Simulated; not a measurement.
# H on Ni(100): the work function

The potential energy of an electron, averaged over planes parallel to the surface, for a clean slab of Ni(100) and one with H on its upper face (PBE). Zero is each slab's Fermi level.

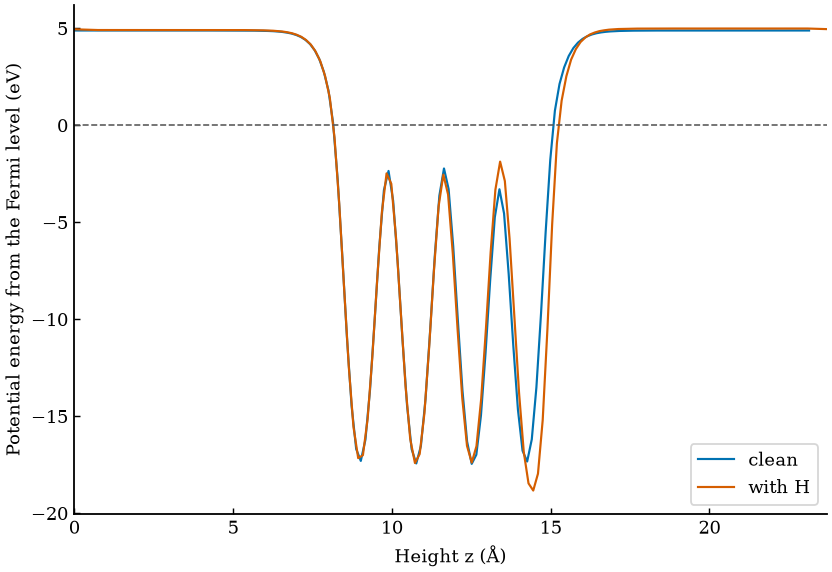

There is one H atom to 6.2 Å² of surface. H raises the work function of the covered face from 4.88 to 4.98 eV; the bare lower face of the same slab stays at 4.91 eV. A rise means that the layer carries a dipole with its negative end outwards, of 0.00 e Å for each adsorbate. The slopes at the cell's edges are the counter-step of the dipole correction.

Unless a measurement is named, the values are calculated.

What the underlying runs cost (relaxation of atoms, PBE, spin-polarised, k-mesh 12×12×1, cutoff 420 eV), all on 4 threads of Arm Neoverse V1, shared host:

| formula | atoms | wall time |
| --- | --- | --- |
| Ni | 4 | 50 s |
| Ni4H | 5 | 64 s |
